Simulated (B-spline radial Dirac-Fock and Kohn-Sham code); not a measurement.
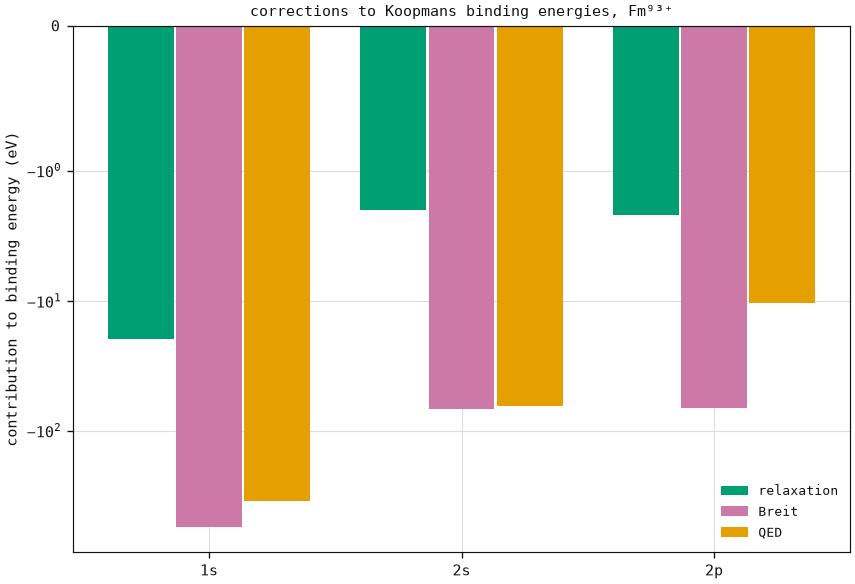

**Figure.** Bars give the relaxation, Breit and QED contributions (eV) to the binding energies of the deepest subshells, counted from the Koopmans value, on an axis that is logarithmic beyond ±1 eV. The figure is for Fm⁹³⁺ ([He] 2s2 2p3). The calculation used Dirac–Fock ΔSCF (average of configuration, Fermi nucleus, Breit and QED terms, no correlation) (a B-spline radial atomic code). Open shells are averaged over j.

Describe what the figure shows.

For 1s (bound by 154.37 keV) relaxation contributes −19.6 eV, the Breit interaction −551 eV and QED −350 eV, so Breit is the largest correction there. For 2p the three are −2.19 eV, −67 eV and −10 eV. Relaxation is largest in size for 1s.
